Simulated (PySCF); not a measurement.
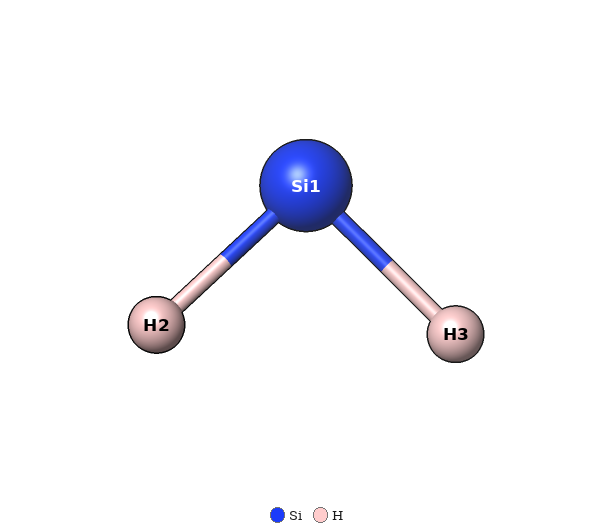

The geometry was computed by an optimisation with PBE0-D4/def2-TZVP. No frequency run is at hand to confirm it as a minimum.

List the bonds and their lengths.

| bond | length (Å) |
| --- | --- |
| Si1–H2 | 1.525 |
| Si1–H3 | 1.525 |

Cost: the PBE0-D4/def2-TZVP relaxation behind this (3 atoms in its input) took 3.5 s on 4 threads of Arm Neoverse N1. The host was shared with other jobs, which can slow a run.
